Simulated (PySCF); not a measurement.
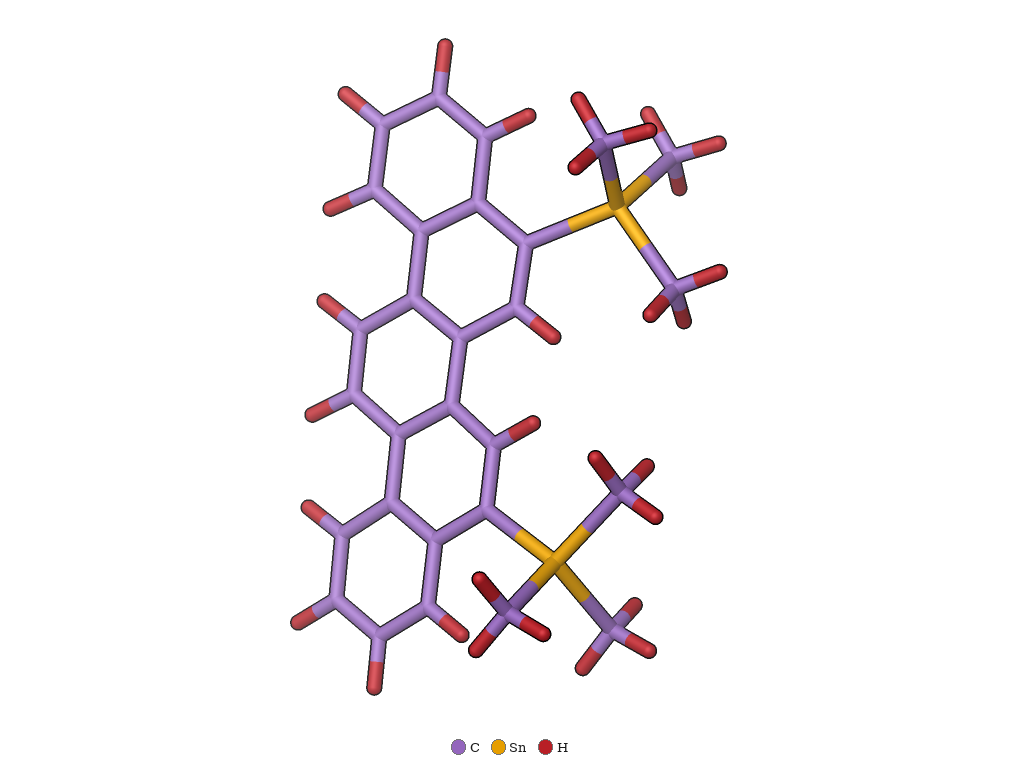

The computed structure is the end point of a GFN2-xTB optimisation. No frequency run is at hand to confirm it as a minimum. Method: B3LYP/def2-SVP, gas phase, core potentials on Sn (PySCF 2.14.0). Excitations: vertical, linear response.

Predict the main results.

The species is C₂₈H₃₀Sn₂ (`[CH3][Sn]([CH3])([CH3])[c]1cc2c(ccc3c4ccccc4[c]([Sn]([CH3])([CH3])[CH3])cc32)c2ccccc12`).
- dipole moment: 0.17 D
- HOMO energy (Kohn–Sham orbital): −5.68 eV
- LUMO energy (Kohn–Sham orbital): −1.50 eV
- HOMO–LUMO gap: 4.18 eV
- mean static polarisability: 419.2 bohr³
- lowest vertical singlet excitation: 3.59 eV
- its oscillator strength: 0.004
- brightest of the 6 lowest singlets: 4.31 eV
- its oscillator strength: 0.36

The geometry is semi-empirical. Around Sn such bond lengths and angles can be off by a tenth of an ångström or more and by several degrees, and values that hang on the shape move with them.

The TDDFT B3LYP/def2-SVP run behind this (60 atoms in its input) took 6.8 min of wall time on 2 threads of Arm Neoverse V2, with a peak memory of 1.9 GiB. The host was shared with other jobs, which can slow a run.
